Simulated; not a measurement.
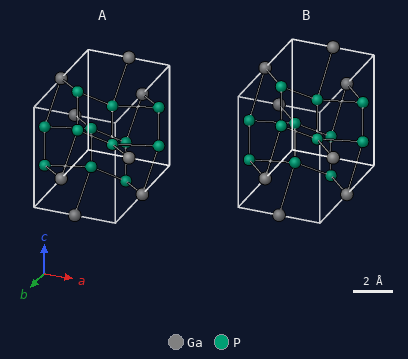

Two geometries of a crystal of GaP4 (a generated structure, set up in Cmmm) (coarse preliminary run), drawn at one scale. One is the start of a relaxation, the other its converged end. The picture is a ball-and-stick view of the conventional cell (2 times the calculation's cell), seen from a free direction. Lengths and directions refer to the drawn axes.

Computed with DFT PBE, scalar-relativistic, plane waves, PAW. Settings: plane-wave cutoff 420 eV; k-point mesh 4 × 4 × 4; occupations gaussian; smearing width 0.1 eV; no spin polarisation; cell and atoms relaxed; force threshold 0.04 eV/Å; at most 70 steps.

Which of the two is the end point?

Structure A is the relaxed one. Over 3 accepted moves (4 points after the start) the energy falls by 0.223 eV per cell of the calculation. Largest force component: 0.45 eV/Å at the start, 0.028 eV/Å at the end. The pressure goes from −2.89 to 0.07 GPa. At 1 point the geometry stayed and the basis and grid were re-selected for the new cell (energy shift of 1.0 meV per cell of the calculation at most each time). The largest moves relative to the cell, 0.11 Å, are those of P atoms. Ga stays in place. The volume changes by −9.8 %, with a 4.596 → 4.568 Å (−0.6 %), b 7.111 → 7.126 Å (+0.2 %), c 6.421 → 5.816 Å (−9.4 %). Near-neighbour distances that change, for instance: Ga–P 2.950 → 2.816 Å, P–P 2.278 → 2.234 Å, P–P 2.387 → 2.414 Å. Among the angles between lasting bonds that change: P–P–P 148.6° → 142.2°. The space group stays Cmmm (No. 65).

Limits of the set-up: the k-point mesh may be coarse for a cell with partly filled bands.

Cost: a run of the PBE cell relaxation behind this (5 atoms in its input) took 20 s of wall time on one thread of Arm Neoverse V1, with a peak memory of 0.36 GiB. The command was `dft run input.yaml --threads 1 --pin off --max-ram 2560MiB --backend cpu --events-out ev --progress --plain --runs-dir out`. The host was shared, so the time is rough. The program was a development build.
